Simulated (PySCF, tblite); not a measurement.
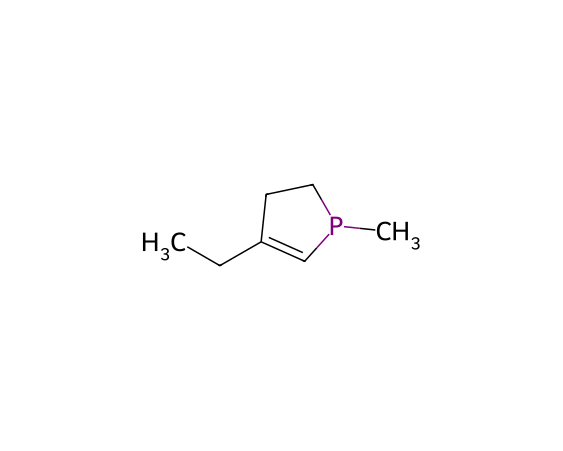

Skeletal drawing of a molecule.

**Write the SMILES.**

CCC1=CP(C)CC1

**What is the molecular formula?**

C7H13P.

**An optimisation with GFN2-xTB gave a structure of which point group?**

C1. Other conformers may differ.

The parts below concern this one geometry. Atoms keep their numbers from picture to picture. Computed geometry: GFN2-xTB optimisation. A GFN2-xTB frequency run at this geometry shows a minimum.

### Geometry

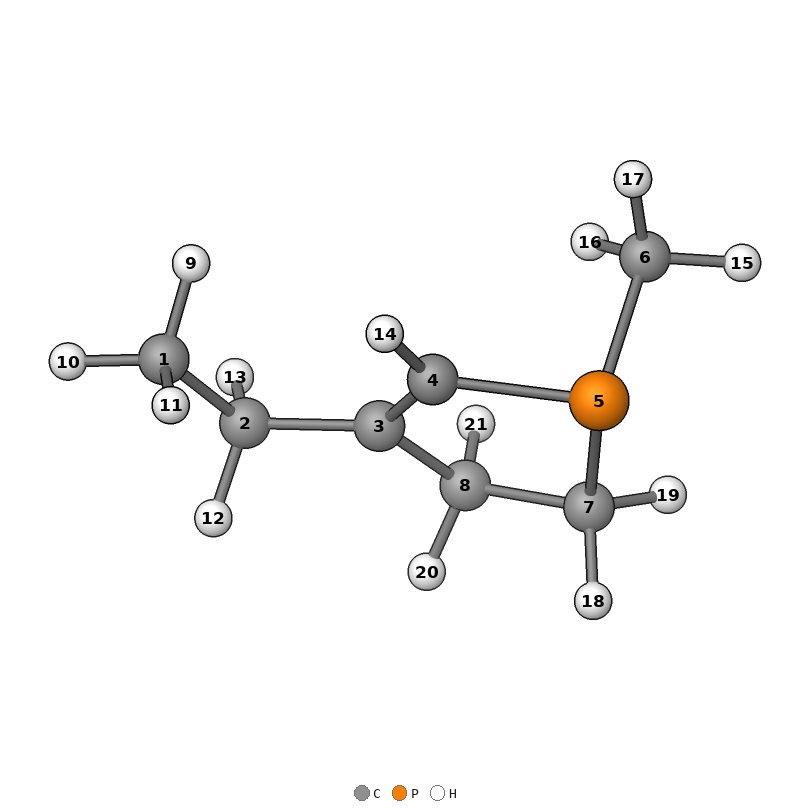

A GFN2-xTB frequency run at this geometry shows a minimum.

Estimate the angles C1–C2–H12, C2–C1–H9, C2–C1–H10, C2–C1–H11, C3–C2–H13, C3–C4–P5, P5–C4–H14, P5–C6–H15, P5–C6–H17, P5–C7–H18, C7–C8–H20, C8–C7–H19.

```json
{"angle": "C1–C2–H12", "degrees": "109.3"}
{"angle": "C2–C1–H9", "degrees": "110.6"}
{"angle": "C2–C1–H10", "degrees": "110.1"}
{"angle": "C2–C1–H11", "degrees": "110.5"}
{"angle": "C3–C2–H13", "degrees": "108.2"}
{"angle": "C3–C4–P5", "degrees": "114.9"}
{"angle": "P5–C4–H14", "degrees": "120.1"}
{"angle": "P5–C6–H15", "degrees": "108.9"}
{"angle": "P5–C6–H17", "degrees": "108.7"}
{"angle": "P5–C7–H18", "degrees": "106.7"}
{"angle": "C7–C8–H20", "degrees": "111.2"}
{"angle": "C8–C7–H19", "degrees": "113.0"}
```

### Electronic properties

A GFN2-xTB frequency run at this geometry shows a minimum. Properties computed with PBE0/pcSseg-1, gas phase (PySCF 2.14.0).

**What is the HOMO energy (Kohn–Sham orbital)?**

−6.23 eV.

**Estimate the HOMO–LUMO gap.**

6.36 eV.

**Estimate the dipole moment.**

1.97 D.

### NMR shielding

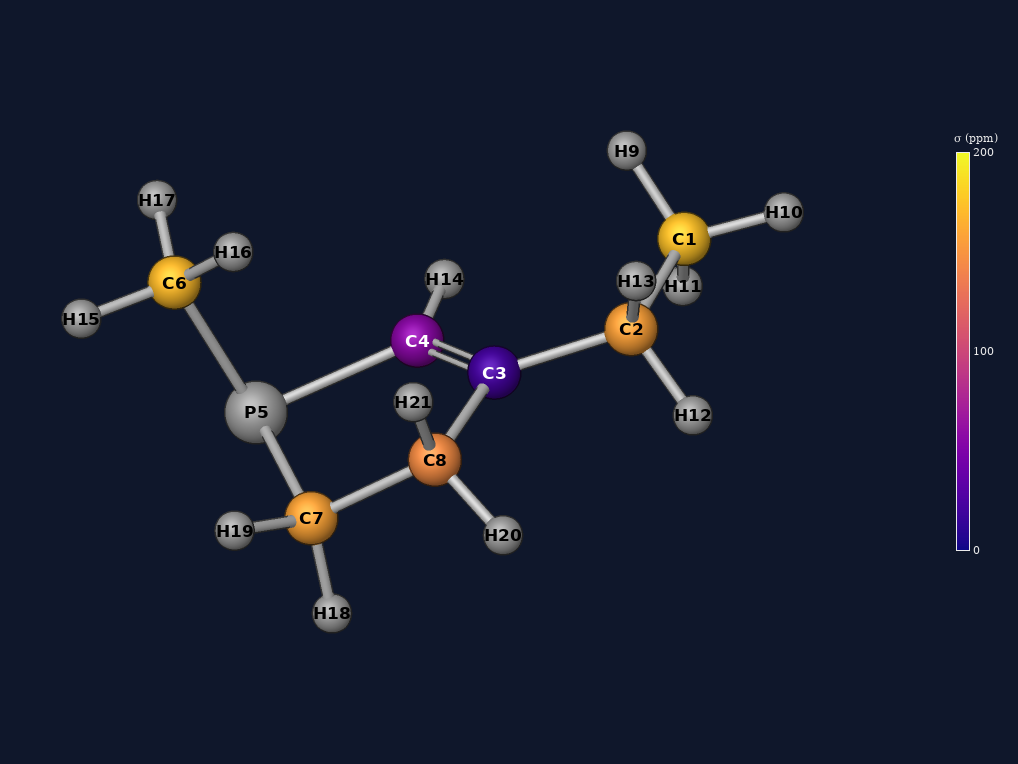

Atoms are coloured by their isotropic NMR shieldings (C only, the others grey). A GFN2-xTB frequency run at this geometry shows a minimum. Method: GIAO PBE0/pcSseg-1 NMR shielding, non-relativistic, gas phase (PySCF 2.14.0).

**Which C atom is the most shielded (lowest chemical shift)?**

C1 (173.5 ppm).

**Which C atom is the least shielded (highest chemical shift)?**

C3 (21.1 ppm).

**How wide is the range of C shifts?**

152.4 ppm.

Give the isotropic NMR shieldings of the C atoms atom by atom.

```csv
atom,σ (ppm)
C1,173.5
C2,156.5
C3,21.1
C4,56.4
C6,170.6
C7,158.4
C8,145.5
```

### Charges

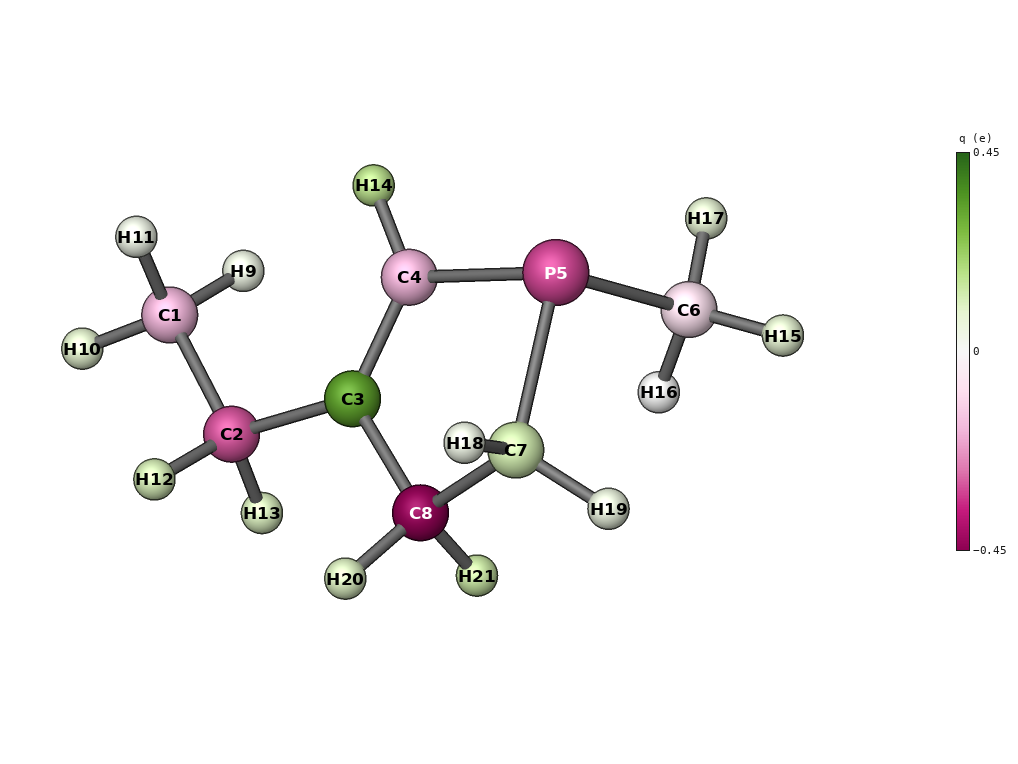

Atoms are coloured by their ESP-fitted charges. A GFN2-xTB frequency run at this geometry shows a minimum. Level of theory: PBE0/pcSseg-1, gas phase (PySCF 2.14.0).

**Which atom carries the highest charge (most positive or least negative)?**

C3 (0.32 e).

**And the lowest?**

C8 (−0.44 e).

List the ESP-fitted charges.

```tsv
atom	value (e)
C1	−0.18
C2	−0.30
C3	0.32
C4	−0.18
P5	−0.31
C6	−0.08
C7	0.13
C8	−0.44
H9	0.04
H10	0.09
H11	0.03
H12	0.12
H13	0.11
H14	0.17
H15	0.08
H16	0.00
H17	0.08
H18	0.04
H19	0.05
H20	0.10
H21	0.14
```

The geometry is semi-empirical. Around P such bond lengths and angles can be off by a tenth of an ångström or more and by several degrees, and values that hang on the shape move with them.

Wall times with 21 atoms in the input: PBE0/pcSseg-1 NMR shielding in PySCF, 29 s, on one thread of Arm Neoverse V2. The hosts were shared, so the times are rough.
